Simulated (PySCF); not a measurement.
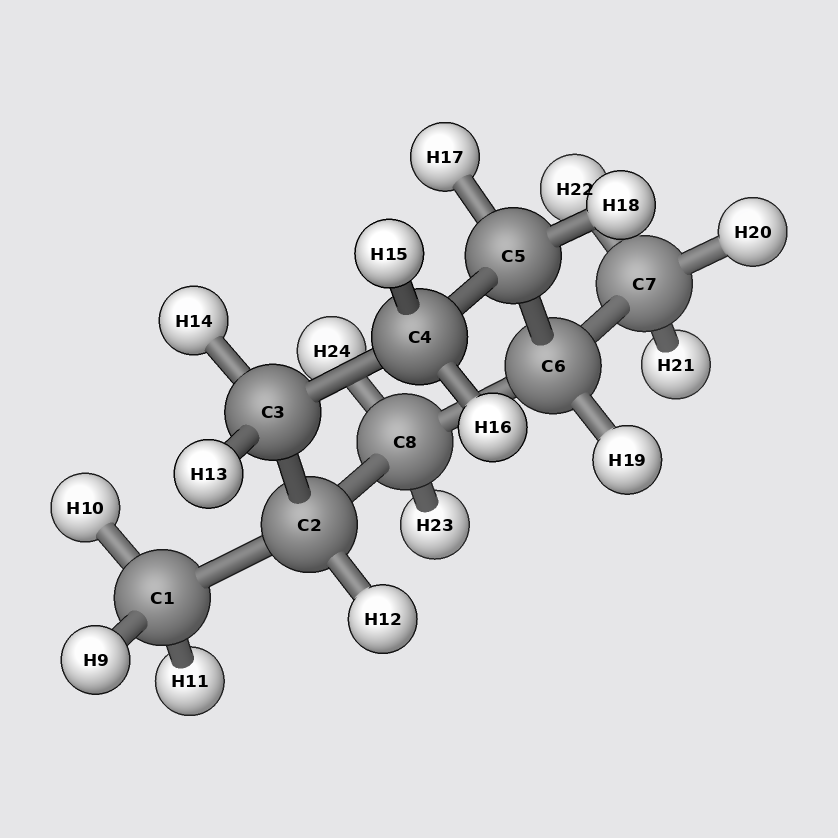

The atoms are numbered. Computed geometry: PBE0-D3(BJ)/def2-SVP optimisation. No frequency run is at hand to confirm it as a minimum.

### How are the neighbours of atom 3 arranged?

C3 has 4 neighbours (C2 at 1.53, C4 at 1.52, H13 at 1.10, H14 at 1.11 Å); the arrangement is tetrahedral.

### What is the geometry at C1?

C1 has 4 neighbours (C2 at 1.52, H9 at 1.10, H10 at 1.10, H11 at 1.10 Å); the arrangement is tetrahedral.

### Describe the coordination of atom 4.

C4 has 4 neighbours (C3 at 1.52, C5 at 1.52, H15 at 1.10, H16 at 1.11 Å); the arrangement is tetrahedral.

### How are the neighbours of atom 2 arranged?

C2 has 4 neighbours (C1 at 1.52, C3 at 1.53, C8 at 1.53, H12 at 1.11 Å); the arrangement is tetrahedral.

### What is the dihedral angle C4–C5–C6–C8?

54° in size, that is gauche.

Timing: the PBE0-D3(BJ)/def2-SVP geometry optimisation behind this (24 atoms in its input) needed 68 s of wall time on one thread (processor not recorded).
